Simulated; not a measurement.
# Relaxation around Au on the C site in C

Au on the C site in C, a crystal with space group Fd3̄m: charge state −1, in a supercell of 128 atoms. The atoms were relaxed with PBEsol.

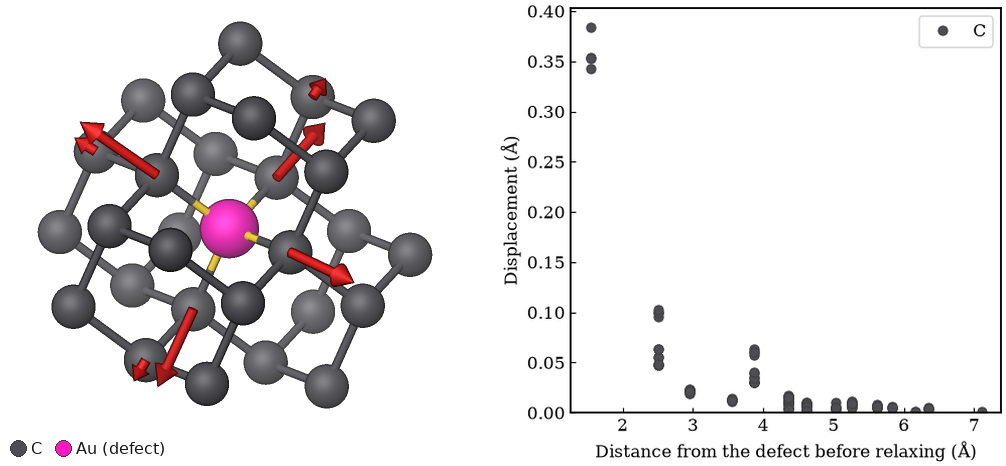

Left: the surroundings of the defect before relaxing, with arrows 4 times as long as the displacements. Right: how far each other atom moves.

The nearest neighbours of the Au atom are four C. Their distance from it grows from 1.54 to 1.89 Å on average. The largest displacement of another atom is 0.38 Å; beyond 5.0 Å, half the shortest distance between a defect and its periodic image, no atom moves by more than 0.02 Å.

Run time: 87 s on 4 threads of Intel Xeon Platinum 8488C (Sapphire Rapids), shared host (relaxation of atoms, PBEsol, AuC127, 128 atoms, charge -1, k-mesh 1×1×1, cutoff 420 eV).
